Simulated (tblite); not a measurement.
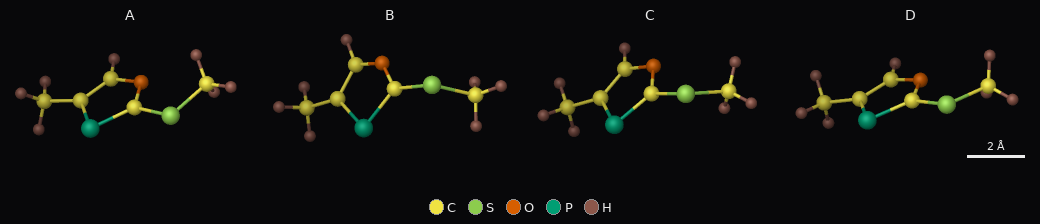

4 geometries from one relaxation of C$_{5}$H$_{7}$OPS, in shuffled order. The picture is a ball-and-stick view, seen at a tilt.

The calculation used GFN2-xTB geometry optimisation, gas phase (tblite). 

Q: Put them in the order of the run, from the start to the converged end.

A: B, C, D, A. They are steps 0, 91, 109, 201, at +38.7 kcal/mol, +1.62 kcal/mol, +0.88 kcal/mol relative to the last. Over 201 geometry steps the energy falls by 38.7 kcal/mol. The largest move after the best rigid fit is that of an H atom, 1.56 Å. By element the largest moves are H 1.56 Å, S 1.12 Å, O 1.06 Å, C 0.85 Å, P 0.57 Å. Among the contacts that change: C–P 1.856 → 1.726 Å, C–O 1.255 → 1.347 Å, C–P 1.844 → 1.787 Å, C–H 1.120 → 1.075 Å. Bond angles that change, for instance: C–O–C 128.4° → 110.5°, O–C–P 99.1° → 116.3°, C–C–P 99.4° → 110.5°. Groups turn about C–S by about 90°, C–C by about 20°.

The GFN2-xTB geometry optimisation behind this (15 atoms in its input) took 1.6 s of wall time on one thread of Arm Neoverse V1, with a peak memory of 0.18 GiB. The host was shared with other jobs, which can slow a run.
